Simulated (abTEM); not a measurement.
# How NaHg₂ diffracts electrons along [100]

NaHg₂ (space group P6/mmm, No. 191), with a = 5.121 Å and c = 3.403 Å. A parallel beam of 200 keV electrons enters along [100]; the intensities behind ever thicker crystals come from a multislice simulation (abTEM) with the atoms at rest. Each diffracted beam stands for itself alone; its equivalents by symmetry are as strong.

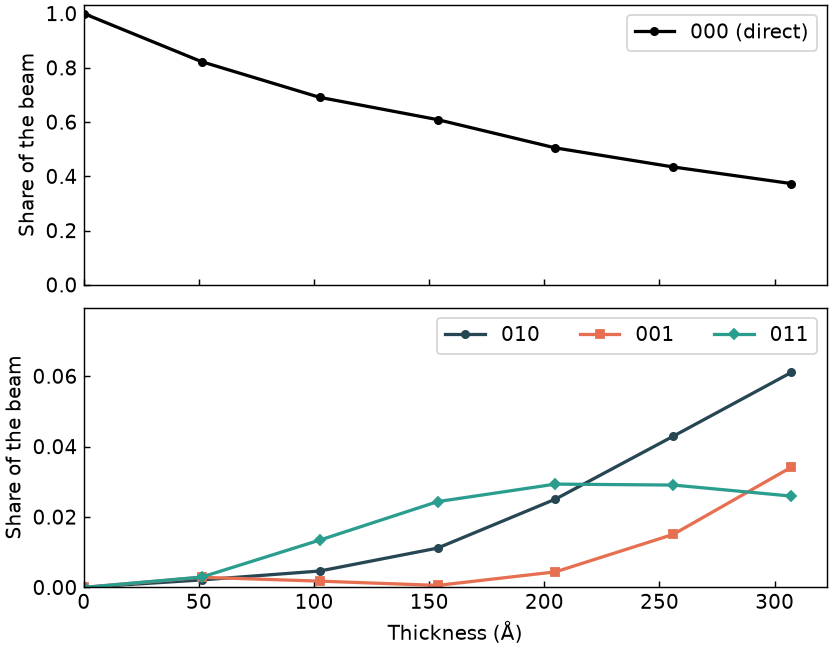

The direct beam weakens to 37 % at 307 Å without turning back within this range. The strongest diffracted beam, 010, reaches 6.1 % at 307 Å. The potential includes the change by bonding. With free atoms instead, the largest difference among the thicknesses shown is on 000 at 307 Å: 36.9 instead of 37.3 %. The structure is taken as given: this run doesn't tell whether it is the form that the compound takes at room conditions.

Run time: 9.6 s on 1 thread of Arm Neoverse V2, shared host (abTEM, diffraction pattern, NaHg2).
